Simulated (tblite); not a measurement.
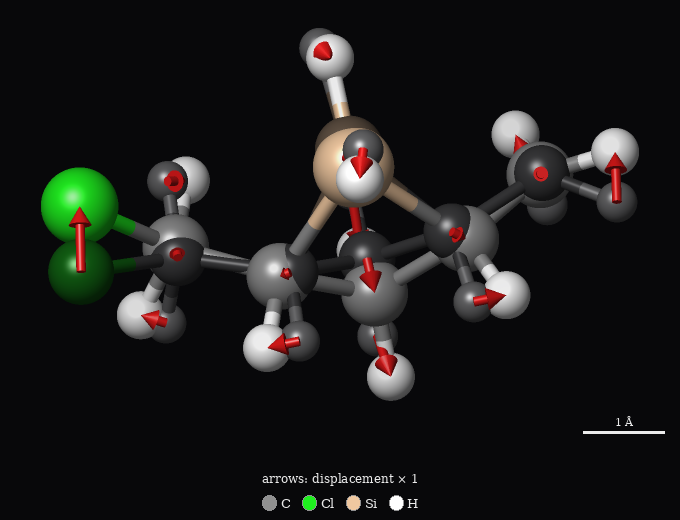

A relaxation of C₅H₁₀ClSi (multiplicity 2). The starting structure is drawn faded, the final one solid; red arrows show the displacements, at their true length. The two geometries are superimposed by the best rigid fit.

A ball-and-stick model, seen from a free direction.

The calculation used tblite, GFN2-xTB geometry optimisation, gas phase. 

What happened in the run?

Over 77 geometry steps the energy falls by 173.7 kJ/mol. The largest move after the best rigid fit is that of an H atom, 0.96 Å. Largest moves by element: H 0.96 Å, Cl 0.85 Å, C 0.46 Å, Si 0.28 Å. Near-neighbour distances that change, for instance: C–Si 1.850 → 2.029 Å, C–C 1.495 → 1.426 Å, C–Si 1.854 → 1.912 Å, C–H 1.130 → 1.074 Å. Bond angles that change, for instance: C–C–H 105.6° → 120.8°, C–C–C 86.2° → 101.1°, C–C–H 107.2° → 120.6°. Cost: 0.65 s on 1 thread of Arm Neoverse V1, with other jobs on the host.
